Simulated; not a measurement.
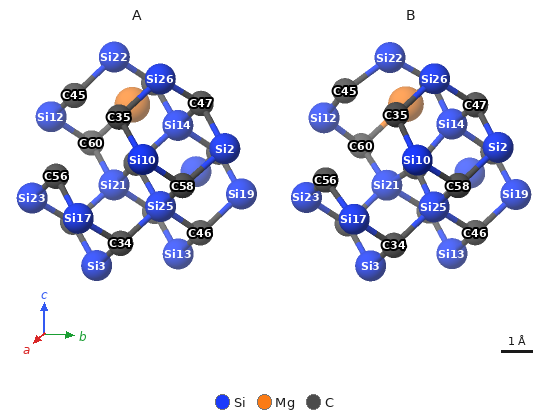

Two geometries of a defect cell of composition Si$_{30}$MgC$_{32}$, drawn at one scale. One is the start of a relaxation, the other its converged end. Style: ball-and-stick. Shown: the atoms within 4.2 Å of the atom that moves most (axes of the cell of the calculation (origin shifted)), slightly off an axis.

Method: DFT, PBEsol, PAW, plane waves. Settings: plane-wave cutoff 420 eV; k-point mesh 1 × 1 × 1; mesh shifted by (0.25, 0.25, 0.25); collinear spin; atoms relaxed in a fixed cell; force threshold 0.03 eV/Å; at most 80 steps.

Which of the two is the end point?

Structure B is the relaxed one. The atoms of the start lie slightly off their symmetric places, so part of the fall in energy undoes that. The energy falls by 3.574 eV per cell of the calculation in 10 geometry steps. The largest force component goes from 3.4 to 0.014 eV/Å. The atom that moves furthest is a C atom (0.26 Å along [−1 1 −1]). By element the largest moves are C 0.26 Å, Si 0.08 Å, Mg 0.03 Å. The lattice vectors keep their values. Some distances before and after: C–Mg 1.871 → 2.056 Å, C–Mg 1.895 → 2.058 Å, C–Si 1.906 → 1.805 Å, C–Si 1.961 → 1.861 Å. Bond angles that change, for instance: C–Si–C 112.1° → 101.2°, C–Si–C 109.6° → 100.2°, C–Si–C 107.7° → 115.6°. The program noted that the starting moments weren't kept.

Timing: the PBEsol relaxation behind this (63 atoms in its input) took 1.7 min of wall time on 7 threads of Arm Neoverse V2. Command: `dft run in.yaml --threads 7 --pin off --max-ram 13300MiB --runs-dir r --events-out ev --progress --plain`. The host was shared with other jobs. The program was a development build.
